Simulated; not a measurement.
# AlPd2: a trial structure relaxed, part 3 of 3

Where does AlPd2 go from the start given, cadmium chloride type (R-3m, No. 166)?

DFT PBE, scalar-relativistic, plane waves, PAW. Earlier steps stand in the parts before.

### 4 Full relaxation

The input, input.yaml:

```yaml
crystal:
  lattice:
    - [2.043853371, 1.1800192939, 3.4206886011]
    - [-2.043853371, 1.1800192939, 3.4206886011]
    - [0.0, -2.3600385879, 3.4206886011]
  atoms:
    - { symbol: Al, position: [0.0, 0.0, 0.0] }
    - { symbol: Pd, position: [0.7514440879, 0.7514440879, 0.7514440879] }
    - { symbol: Pd, position: [0.2485559121, 0.2485559121, 0.2485559121] }
basis:
  ecutwfc: 420
kpoints:
  mp_grid: { grid: [12, 12, 12] }
hamiltonian:
  xc: pbe
scf:
  occupations: { method: gaussian, width: 0.1 }
output:
  forces: true
  stress: true
  eigenvalues: true
  write_density: true
  write_potential: true
  elf: true
  volumetric_format: npy
relax:
  adjacent_minimum: "off"
  f_tol: 0.01
  max_steps: 80
  cell: { stress_tol: 0.05 }
```

Command:

```sh
$ dft run input.yaml --threads 1 --pin off --max-ram 2560MiB --backend cpu --events-out ev --progress --plain --runs-dir out
```

Standard output:

```text
Warning: RAYON_NUM_THREADS=1 ignored (pool sized by the plan → 1); use --threads N
Engine: dft, aarch64-unknown-linux-gnu
Pseudopotentials: kind: paw
Pseudopotential: Al, paw, valence charge 3, recommended cutoff 420 eV (normal), Al.paw
Pseudopotential: Pd, paw, valence charge 18, recommended cutoff 420 eV (normal), Pd.paw
Functional definition: PBE
  parameter kappa = 0.804
  parameter beta = 0.06672455060314922
  exchange = pbe_x(kappa = kappa, mu = beta*pi^2/3)
  correlation = pbe_c(beta = beta)
Crystal: 3 atoms, lattice volume = 49.500 Å³
Basis set: ecut = 420 eV, 947 PW (Γ), exchange–correlation on 60×60×60 points (8 copies of the dense FFT grid, shifted against one another)
Bands: 24, of which v1, the nominal top of the filled ones, is band 20 counted from 1 (19 counted from 0)
Symmetry: 12 space group operations
Space group: R-3m (ITA 166), of the structure as read, at distance tolerance 3.7e-5 Å
k-points: 189 of 1728
Non-local potential: Al, projectors of the file, l = 0: 2, l = 1: 2, l = 2: 1
Non-local potential: Pd, projectors of the file, l = 0: 2, l = 1: 2, l = 2: 2, l = 3: 1
PAW form: soft (Blöchl's): semilocal exchange-correlation on the pseudo side does not see the compensation charge
PAW one-centre angular grid: Al, 110 points (default); XC on 64 Gauss nodes
PAW one-centre angular grid: Pd, 590 points (default); XC on 64 Gauss nodes
Initial density: superposition of atomic densities (neutral atoms: chi_scale 0, normalization atom), corrected by the library's trained network
Initial wavefunctions: pseudopotential atomic-orbital guess
Functional: x = pbe(κ = 0.804, μ = 0.2195149727645171), c = pbe(β = 0.06672455060314922)
SCF iter   1: F=—  HF=-14485.234356 eV  |F-HF|=—  |Δ(HF+E_count)|=         —  Δρ=1.83e-3  dr2=1.32e-3  ethr=1.77e-3  ⟨swp⟩=5.1  Hψ=19730  notcnv=0
preconditioner: auto → Kerker (q_TF=auto, 2.622 Å⁻¹)  [metal: Δε(μ)=0.032 eV  Ē_g=7.939 eV  σ=0.100 eV  W_gap=0.18  n_scr=14 (ndim 8)  ℏωp=25.3 eV  f_vac=0.009  D(μ)=0.61/eV (n_scr^D=0)]
SCF iter   2: F=—  HF=-14485.234667 eV  |F-HF|=—  |Δ(HF+E_count)|=   3.10e-4  Δρ=9.97e-4  dr2=4.61e-4  ethr=3.40e-6  ⟨swp⟩=2.4  Hψ=8528  notcnv=0
SCF iter   3: F=—  HF=-14485.234710 eV  |F-HF|=—  |Δ(HF+E_count)|=   4.30e-5  Δρ=1.94e-4  dr2=2.20e-5  ethr=1.18e-6  ⟨swp⟩=2.3  Hψ=6102  notcnv=0
SCF iter   4: F=—  HF=-14485.234702 eV  |F-HF|=—  |Δ(HF+E_count)|=   7.42e-6  Δρ=5.05e-5  dr2=1.65e-6  ethr=5.65e-8  ⟨swp⟩=2.1  Hψ=5452  notcnv=0
iter 5 did not close the SCF: its close was put off for the readings that it lacked (scf_convergence_deferred on its scf_iter line)
SCF iter   5: F=-14485.234702 eV  HF=-14485.234702 eV  |F-HF|=7.38e-8  |Δ(HF+E_count)|=   1.79e-7  Δρ=1.32e-5  dr2=9.20e-8  ethr=4.23e-9  ⟨swp⟩=2.1  Hψ=6129  notcnv=0
SCF iter   6: F=-14485.234702 eV  HF=-14485.234702 eV  |F-HF|=2.17e-9  |Δ(HF+E_count)|=   8.30e-8  Δρ=4.07e-6  dr2=1.44e-8  ethr=2.36e-10  ⟨swp⟩=7.1  Hψ=26818  notcnv=0
SCF 1 converged in 6 iterations: F = -14485.234702 eV  dr2 = 1.44e-8
relax step   1: F+E_penalty+E_count = -14485.23470207 eV  Δ(F+E_penalty+E_count) = +0.000e0 eV  max|allowed force component| = 1.821e-2 eV/Å  Δτ_max = 0.0000 Å  P = -0.181 GPa  Ω = 49.500 Å³  (6 SCF iters, dr2 threshold 1.00e-7 eV, accepted)
Crystal: 3 atoms, lattice volume = 49.425 Å³
Initial density: handed on by an earlier stage of this run
Initial wavefunctions: those handed on with the density
iter 1 solved again at ethr=5.82e-6 eV; its pass at ethr=3.10e-3 eV (dr2=2.27e-3 eV) is discarded
SCF iter   1: F=—  HF=-14485.237931 eV  |F-HF|=—  |Δ(HF+E_count)|=         —  Δρ=2.01e-3  dr2=2.19e-3  ethr=5.82e-6  ⟨swp⟩=1.8  Hψ=23742  notcnv=0
preconditioner: auto → Kerker (q_TF=auto, 2.623 Å⁻¹)  [metal: Δε(μ)=0.012 eV  Ē_g=7.974 eV  σ=0.100 eV  W_gap=0.07  n_scr=14 (ndim 8)  ℏωp=25.3 eV  f_vac=0.008  D(μ)=0.69/eV (n_scr^D=0)]
SCF iter   2: F=—  HF=-14485.237469 eV  |F-HF|=—  |Δ(HF+E_count)|=   4.63e-4  Δρ=1.16e-3  dr2=7.72e-4  ethr=5.62e-6  ⟨swp⟩=1.0  Hψ=4536  notcnv=0
SCF iter   3: F=—  HF=-14485.237241 eV  |F-HF|=—  |Δ(HF+E_count)|=   2.28e-4  Δρ=1.64e-4  dr2=7.30e-6  ethr=1.98e-6  ⟨swp⟩=2.0  Hψ=6690  notcnv=0
SCF iter   4: F=—  HF=-14485.237238 eV  |F-HF|=—  |Δ(HF+E_count)|=   2.73e-6  Δρ=5.49e-5  dr2=1.94e-6  ethr=1.87e-8  ⟨swp⟩=2.0  Hψ=7771  notcnv=0
iter 5 did not close the SCF: its close was put off for the readings that it lacked (scf_convergence_deferred on its scf_iter line)
SCF iter   5: F=-14485.237238 eV  HF=-14485.237238 eV  |F-HF|=4.01e-8  |Δ(HF+E_count)|=   3.22e-7  Δρ=1.92e-5  dr2=2.15e-7  ethr=4.98e-9  ⟨swp⟩=2.1  Hψ=6516  notcnv=0
SCF iter   6: F=-14485.237238 eV  HF=-14485.237238 eV  |F-HF|=5.92e-9  |Δ(HF+E_count)|=   2.26e-8  Δρ=7.63e-6  dr2=2.28e-8  ethr=5.51e-10  ⟨swp⟩=6.0  Hψ=28339  notcnv=0
the search or the solves at the SCF's close seem to have found levels that the self-consistency loop had missed (the run counts 1). By its estimate they hold under 1e-12 electrons; where the run keeps them, the occupations were computed again with them
SCF 2 converged in 6 iterations: F = -14485.237238 eV  dr2 = 2.28e-8
relax step   2: F+E_penalty+E_count = -14485.23723792 eV  Δ(F+E_penalty+E_count) = -2.536e-3 eV  max|allowed force component| = 4.218e-2 eV/Å  Δτ_max = 0.0107 Å  P = +0.010 GPa  Ω = 49.425 Å³  energy of the carried Pulay correction = +2.657e-5 eV  (6 SCF iters, dr2 threshold 3.00e-7 eV, accepted)
Crystal: 3 atoms, lattice volume = 49.478 Å³
Basis set: ecut = 420 eV, 941 PW (Γ), exchange–correlation on 60×60×60 points (8 copies of the dense FFT grid, shifted against one another)
iter 1 solved again at ethr=5.12e-6 eV; its pass at ethr=3.10e-3 eV (dr2=2.00e-3 eV) is discarded
SCF iter   1: F=—  HF=-14485.237779 eV  |F-HF|=—  |Δ(HF+E_count)|=         —  Δρ=1.79e-3  dr2=1.97e-3  ethr=5.12e-6  ⟨swp⟩=2.1  Hψ=25577  notcnv=0
preconditioner: auto → Kerker (q_TF=auto, 2.622 Å⁻¹)  [metal: Δε(μ)=0.028 eV  Ē_g=7.967 eV  σ=0.100 eV  W_gap=0.16  n_scr=14 (ndim 8)  ℏωp=25.3 eV  f_vac=0.008  D(μ)=0.76/eV (n_scr^D=0)]
SCF iter   2: F=—  HF=-14485.237393 eV  |F-HF|=—  |Δ(HF+E_count)|=   3.86e-4  Δρ=1.06e-3  dr2=8.09e-4  ethr=5.05e-6  ⟨swp⟩=1.0  Hψ=4536  notcnv=0
SCF iter   3: F=—  HF=-14485.237178 eV  |F-HF|=—  |Δ(HF+E_count)|=   2.15e-4  Δρ=2.23e-4  dr2=1.18e-5  ethr=2.07e-6  ⟨swp⟩=2.1  Hψ=6700  notcnv=0
SCF iter   4: F=—  HF=-14485.237177 eV  |F-HF|=—  |Δ(HF+E_count)|=   1.59e-6  Δρ=7.54e-5  dr2=3.62e-6  ethr=3.02e-8  ⟨swp⟩=2.0  Hψ=8068  notcnv=0
iter 5 did not close the SCF: its close was put off for the readings that it lacked (scf_convergence_deferred on its scf_iter line)
SCF iter   5: F=-14485.237176 eV  HF=-14485.237176 eV  |F-HF|=5.10e-9  |Δ(HF+E_count)|=   6.91e-7  Δρ=2.10e-5  dr2=2.02e-7  ethr=9.28e-9  ⟨swp⟩=2.1  Hψ=6466  notcnv=0
SCF iter   6: F=-14485.237176 eV  HF=-14485.237176 eV  |F-HF|=5.51e-10  |Δ(HF+E_count)|=   6.56e-8  Δρ=5.71e-6  dr2=1.13e-8  ethr=5.18e-10  ⟨swp⟩=6.1  Hψ=28482  notcnv=0
SCF 3 converged in 6 iterations: F = -14485.237176 eV  dr2 = 1.13e-8
relax step   3: F+E_penalty+E_count = -14485.23717605 eV  Δ(F+E_penalty+E_count) = +6.187e-5 eV  max|allowed force component| = 1.158e-1 eV/Å  Δτ_max = 0.0027 Å  P = -0.118 GPa  Ω = 49.478 Å³  energy of the carried Pulay correction = +7.870e-6 eV  (6 SCF iters, dr2 threshold 3.00e-7 eV, rejected (line search))
[... 13 lines left out ...]
relax step   4: F+E_penalty+E_count = -14485.23838467 eV  Δ(F+E_penalty+E_count) = -1.147e-3 eV  max|allowed force component| = 8.324e-3 eV/Å  Δτ_max = 0.0023 Å  P = -0.043 GPa  Ω = 49.443 Å³  energy of the carried Pulay correction = +2.017e-5 eV  (8 SCF iters, accepted)
[... 12 lines left out ...]
relax step   5: F+E_penalty+E_count = -14485.23850704 eV  Δ(F+E_penalty+E_count) = -1.224e-4 eV  max|allowed force component| = 2.931e-3 eV/Å  Δτ_max = 0.0013 Å  P = +0.056 GPa  Ω = 49.405 Å³  energy of the carried Pulay correction = +3.379e-5 eV  (6 SCF iters, dr2 threshold 1.32e-7 eV, accepted)
[... 12 lines left out ...]
relax step   6: F+E_penalty+E_count = -14485.23850498 eV  Δ(F+E_penalty+E_count) = +2.057e-6 eV  max|allowed force component| = 4.784e-5 eV/Å  Δτ_max = 0.0005 Å  P = +0.001 GPa  Ω = 49.426 Å³  energy of the carried Pulay correction = +2.630e-5 eV  (6 SCF iters, accepted)
Initial wavefunctions: pseudopotential atomic-orbital guess (no wavefunctions were taken with the density)
iter 1 solved again at ethr=1.23e-8 eV; its pass at ethr=3.10e-3 eV (dr2=4.80e-6 eV) is discarded
SCF iter   1: F=—  HF=-14485.238435 eV  |F-HF|=—  |Δ(HF+E_count)|=         —  Δρ=1.28e-4  dr2=2.74e-7  ethr=1.23e-8  ⟨swp⟩=4.0  Hψ=34051  notcnv=0
preconditioner: auto → Kerker (q_TF=auto, 2.623 Å⁻¹)  [metal: Δε(μ)=0.022 eV  Ē_g=7.975 eV  σ=0.100 eV  W_gap=0.13  n_scr=14 (ndim 8)  ℏωp=25.3 eV  f_vac=0.008  D(μ)=0.78/eV (n_scr^D=0)]
SCF iter   2: F=—  HF=-14485.238470 eV  |F-HF|=—  |Δ(HF+E_count)|=   3.58e-5  Δρ=6.46e-5  dr2=6.59e-8  ethr=7.02e-10  ⟨swp⟩=1.7  Hψ=5310  notcnv=0
SCF iter   3: F=—  HF=-14485.238484 eV  |F-HF|=—  |Δ(HF+E_count)|=   1.41e-5  Δρ=2.59e-6  dr2=5.83e-10  ethr=1.69e-10  ⟨swp⟩=2.6  Hψ=7758  notcnv=0
SCF iter   4: F=—  HF=-14485.238484 eV  |F-HF|=—  |Δ(HF+E_count)|=   1.48e-8  Δρ=7.32e-7  dr2=5.86e-11  ethr=1.49e-12  ⟨swp⟩=2.7  Hψ=8353  notcnv=0
iter 5 did not close the SCF: its close was put off for the readings that it lacked (scf_convergence_deferred on its scf_iter line)
SCF iter   5: F=-14485.238484 eV  HF=-14485.238484 eV  |F-HF|=0.00e0  |Δ(HF+E_count)|=  9.90e-10  Δρ=7.52e-8  dr2=3.63e-12  ethr=1.00e-12  ⟨swp⟩=1.0  Hψ=4536  notcnv=0
SCF iter   6: F=-14485.238484 eV  HF=-14485.238484 eV  |F-HF|=1.82e-12  |Δ(HF+E_count)|=  1.82e-12  Δρ=2.47e-8  dr2=7.14e-13  ethr=1.00e-12  ⟨swp⟩=3.8  Hψ=16451  notcnv=0
SCF 7 converged in 6 iterations: F = -14485.238484 eV  dr2 = 7.14e-13
relax step   7: F+E_penalty+E_count = -14485.23848436 eV  Δ(F+E_penalty+E_count) = +2.062e-5 eV  max|allowed force component| = 5.598e-5 eV/Å  Δτ_max = 0.0000 Å  P = +0.001 GPa  Ω = 49.426 Å³  stress off target by 2.78e-3 GPa  SCF on the basis re-selected at this cell (its energy is not comparable with the rows above)  (6 SCF iters)
basis re-selected at this cell: Δ(F+E_penalty+E_count) = +2.062e-5 eV, ΔP = +0.000 GPa vs the last step (what re-selecting the basis moved, of the pressure what is left beyond the Pulay correction that the steps carried, after the strain that the cell walked since its last selection, with what the two solves' SCF thresholds leave and, on support functions, any second-order correction that the steps lacked; it is no measure of the basis error at this ecutwfc). This SCF's stress stands 2.78e-3 GPa from its target on what of the cell is left free (relax.cell.stress_tol is 5.00e-2 GPa) and its largest allowed force component is 5.60e-5 eV/Å (relax.f_tol is 1.00e-2 eV/Å): within both
SCF converged after 6 iterations
Free energy (F): -14485.238484 eV
Harris-Foulkes:  -14485.238484 eV  (|F-HF|=1.82e-12)
Internal energy: -14485.234606 eV  (E = F + TS)
E sigma→0 (E₀):  -14485.236545 eV
Entropy (-TS):   -0.003878 eV (-1.293 meV/atom)
Fermi energy:    13.933669 eV
--- Per-component energies (eV) ---
  E_band       = -468.617898
  E_kinetic    = 1053.845347
  E_local      = -4804.194114  (includes V_loc(G=0)·N_el)
  E_nonlocal   = 443.792691
  E_hartree    = 1977.963549
  E_xc         = -378.253788
  E_vxc        = -453.648058  (∫ρ·V_xc dr)
  E_paw        = -7968.731360  (= ΣΔE_a)
  E_vpaw       = -664.341223  (= ΣTr[D̂ρ^β])
  E_aug_tail   = 0.000365  (compensation charges beyond the density's cutoff)
  E_ewald      = -4809.657296
  E_smearing   = -0.003878  (= −TS)
  E_closure    = 0.000000  (closes the sum)
  Σ components = -14485.238484   (vs F -14485.238484, Δ=0.00e0)
--- Forces (eV/Å), atoms counted from 1 ---
  atom   1  Al     0.00000000     0.00000000     0.00000000
  atom   2  Pd     0.00000000     0.00000000    -0.00005598
  atom   3  Pd    -0.00000000    -0.00000000     0.00005598
  max |Σ_I F_I| component: 5.78e-19 eV/Å
--- Stress (GPa, compression-positive) ---
        0.000710       0.000000       0.000000
        0.000000       0.000710      -0.000000
        0.000000      -0.000000       0.002781
  P = ⅓ Tr σ = 0.0014 GPa (0.014 kbar)
--- Band table (eV; the first three rows and the last of 189) ---
  k-point 0: bands = ["-70.4622", "-70.4370", "-36.2404", "-36.2404", "-36.2404", "-36.1431", "-36.1431", "-36.1431", "5.6707", "9.3291", "9.3291", "9.3292", "9.5577", "9.5577", "12.3345", "12.3346", "12.3346", "13.3201", "13.3201", "19.4603", "19.4603", "19.4610", "20.7277", "21.2469"]
  k-point 1: bands = ["-70.4617", "-70.4374", "-36.2389", "-36.2388", "-36.2388", "-36.1450", "-36.1448", "-36.1448", "5.7639", "9.3317", "9.3665", "9.3666", "9.6080", "9.6080", "12.2876", "12.2953", "12.2954", "13.2099", "13.2100", "18.5859", "19.4575", "19.4580", "20.6698", "21.3245"]
  k-point 2: bands = ["-70.4605", "-70.4387", "-36.2345", "-36.2340", "-36.2340", "-36.1504", "-36.1498", "-36.1498", "6.0354", "9.3465", "9.4764", "9.4764", "9.7564", "9.7565", "12.1566", "12.1770", "12.1770", "12.9127", "12.9127", "17.0087", "19.4445", "19.4449", "20.7565", "21.4724"]
  k-point 188: bands = ["-70.4495", "-70.4495", "-36.1954", "-36.1936", "-36.1926", "-36.1926", "-36.1921", "-36.1921", "7.5900", "9.7501", "10.2288", "10.2288", "10.8755", "10.8755", "11.3006", "11.3006", "11.3912", "11.3912", "11.7272", "12.1887", "19.3470", "19.3470", "20.7726", "21.2065"]
--- Relaxed structure (6 steps of the walk, 5 accepted, 1 SCFs on fresh bases) ---
  F+E_penalty+E_count = -14485.23848436 eV   max|allowed force component| = 5.598e-5 eV/Å   (the final SCF, on the basis selected at the relaxed cell)
  cell:  # Å, volume = 49.4258 Å³
    - [2.0596718901600504, 1.1891521202098232, 3.363314011729465]
    - [-2.0596718901600504, 1.1891521202098232, 3.363314011729465]
    - [-1.1435288204040367e-18, -2.378304240468808, 3.363314011712083]
  atoms:
    - { symbol: Al, position: [-5.437302648213454e-35, 5.163610402478547e-35, -1.3684612286455346e-36] }
    - { symbol: Pd, position: [0.7499985042723414, 0.7499985042723414, 0.7499985042723413] }
    - { symbol: Pd, position: [0.2500014957276587, 0.2500014957276587, 0.2500014957276586] }
```

It took 71 s on 1 thread of Arm Neoverse V2, shared host; peak memory 0.46 GiB.

Step by step:

```csv
step,energy from step 1 (eV/cell),largest force component (eV/Å),pressure (GPa),volume (Å³)
1,0.0000,0.0182,-0.18,49.50
2,-0.0025,0.0422,0.01,49.43
3,-0.0025,0.1158,-0.12,49.48
4,-0.0037,0.0083,-0.04,49.44
5,-0.0038,0.0029,0.06,49.40
6,-0.0038,0.0000,0.00,49.43
7,-0.0038,0.0001,0.00,49.43
```

Step 1 is the start. Step 7 repeats the geometry before it on a plane-wave basis chosen anew for that cell, so its energy need not be comparable with the rows above. Step 3 was tried and not accepted.

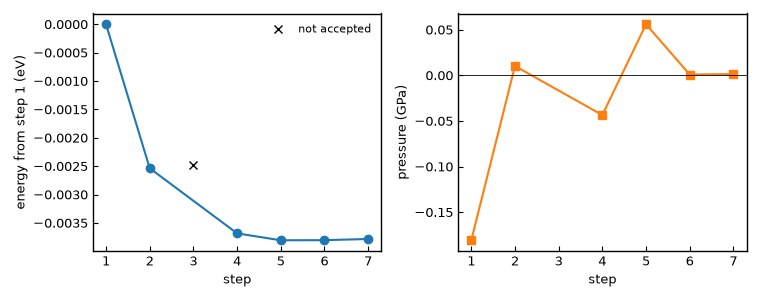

Energy and pressure along the relaxation.

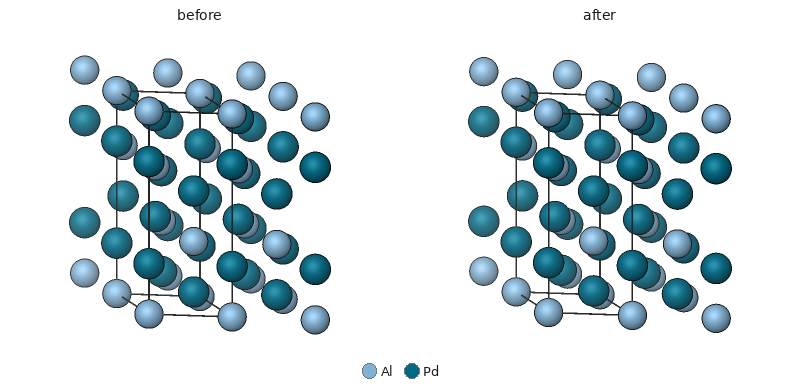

The structure before (left) and after (right) the relaxation, drawn at the same scale.

Lengths and angles in the start's conventional setting:

|  | before | after | change |
| --- | --- | --- | --- |
| a (Å) | 4.088 | 4.119 | +0.8 % |
| b (Å) | 4.088 | 4.119 | +0.8 % |
| c (Å) | 10.262 | 10.090 | -1.7 % |
| volume (Å³/atom) | 16.50 | 16.48 | -0.1 % |
| shortest distance (Å) | 2.515 | 2.523 | +0.3 % |
| space group (0.01 Å) | R-3m | Fm-3m | changed |

Axes a, b and c in the maps are those of this run's conventional cell (a, b, c = 5.826, 5.826, 5.826 Å).

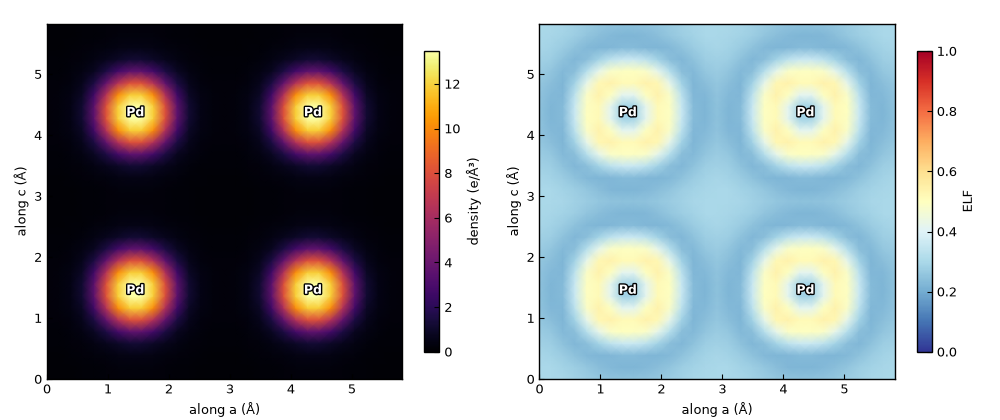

Density (left) and ELF (right) in a lattice plane of the grid's cell (edges 5.83 and 5.83 Å, at 0.250 of the third edge), which holds Pd. Only atoms in the plane are labelled. Both are smooth fields of the valence electrons: close to the nuclei they are not physical.

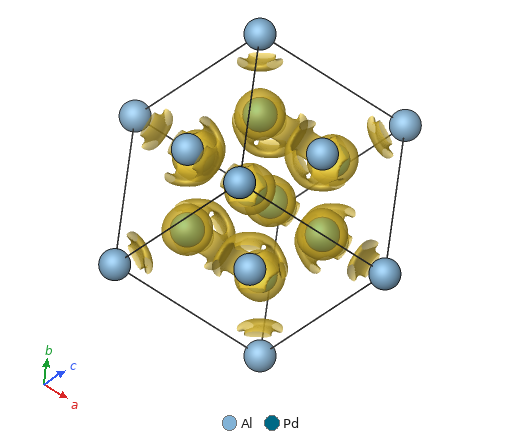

Surface of ELF = 0.47, drawn in one cell.

Outside the cores ELF peaks at 0.53 on the Al–Pd line, 1.0 Å from Al.

### 5 Variant: n_extra_bands 2

Edit input.yaml of step 4 so:

```diff
@@ -17,10 +17,7 @@
   occupations: { method: gaussian, width: 0.1 }
+  n_extra_bands: 2
 output:
   forces: true
+  eigenvalues: true
   stress: true
-  eigenvalues: true
-  write_density: true
-  write_potential: true
-  elf: true
-  volumetric_format: npy
 relax:
```

Command:

```sh
$ dft run input.yaml --threads 1 --pin off --max-ram 2560MiB --backend cpu --events-out ev --progress --plain --runs-dir out
```

Standard output, shortened:

```text
Warning: RAYON_NUM_THREADS=1 ignored (pool sized by the plan → 1); use --threads N
scf.n_extra_bands = 2 over 20 filled bands (N_el = 39.0): the run solves 22 bands
[...]
[... 4 set-up lines as earlier in the session ...]
[...]
Crystal: 3 atoms, lattice volume = 49.500 Å³
[...]
  cell:  # Å, volume = 49.4260 Å³
    - [2.059678094507224, 1.1891557022913342, 3.363306280976254]
    - [-2.059678094507224, 1.1891557022913342, 3.363306280976254]
    - [-1.1434306347806179e-18, -2.37831140463183, 3.363306280958872]
  atoms:
    - { symbol: Al, position: [-7.043430262542376e-21, -7.043430262542317e-21, -7.043430261724608e-21] }
    - { symbol: Pd, position: [0.749998922895424, 0.749998922895424, 0.7499989228954239] }
    - { symbol: Pd, position: [0.250001077104576, 0.250001077104576, 0.250001077104576] }
```

It took 67 s on 1 thread of Arm Neoverse V2, shared host; peak memory 0.45 GiB.

| run | ending | energy change | pressure (GPa) | gap (eV) | force (eV/Å) | cycles | time |
| --- | --- | --- | --- | --- | --- | --- | --- |
| step 4 | converged | 0 | 0.0 | 0.00 | 0.00 | - | 71 s |
| variant | converged | 0.0 meV/atom | 0.0 | 0.00 | 0.00 | - | 67 s |

With the changed band count the energy agrees within 0.5 meV/atom.

### 6 Results

This closing draws on all 3 parts. Changes of volume or cell count from the first structure of part 1.

Formation energies count from the elements, computed with the same settings in runs not shown here.

```
                          quantity                                                                      value
               cell (conventional)  a = 5.826 Å, b = 5.826 Å, c = 5.826 Å, α = 90.00°, β = 90.00°, γ = 90.00°
                       space group                                                            Fm-3m (No. 225)
                            volume                                                              16.48 Å³/atom
                   gap on the mesh                                                               none (metal)
formation energy from the elements                                                             -0.677 eV/atom
```

What this shows: The structure ended in another space group than at the start: R-3m to Fm-3m. With -0.68 eV/atom it lies under the elements, which doesn't yet make it stable against other compounds of them.
